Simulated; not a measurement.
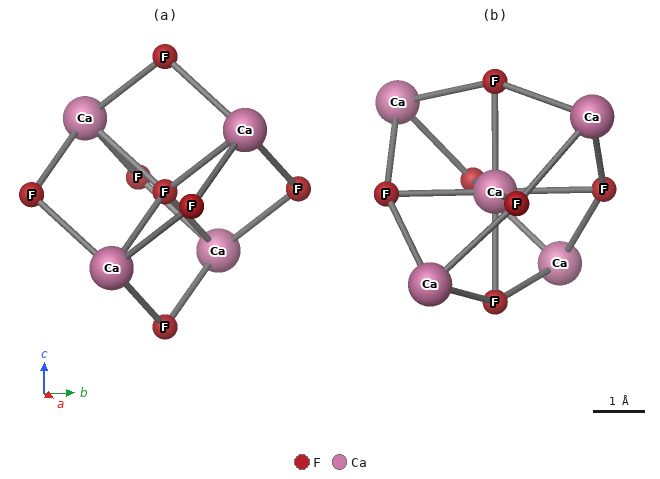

Left: perfect CaF$_{2}$. Right: the same region with one point defect, after relaxing the atoms in a supercell of 96 sites. The picture is a ball-and-stick view of the atoms within 3.3 Å of one point, seen slightly off an axis.

Theory: DFT, PBEsol, PAW, plane waves. (plane-wave cutoff 420 eV; k-point mesh 1 × 1 × 1; mesh shifted by (0.25, 0.25, 0.25); no spin polarisation) Fermi-Dirac smearing of 0.01 eV. A uniform background neutralises the charged cell. The axes drawn are those of the host's conventional cell.

**What kind of defect was made?**

A fluorine atom is replaced by calcium.

The charge state of the cell is +3.

**How does the lattice respond?**

In the host the F atom has 4 Ca at 2.35 Å, 6 F at 2.71 Å; the Ca atom ends with 6 F at 2.21 Å. Of the host's atoms, a calcium atom moves furthest from its site, by 0.51 Å.

Limits of the set-up: the cell is charged, on a uniform background, and energies carry no finite-size correction.

The PBEsol relaxation behind this (96 atoms in its input) took 9.7 s of wall time on one NVIDIA GB300 GPU, with 8 threads of Arm Neoverse V2. The machine was shared, so the time is rough. The program was a development build.
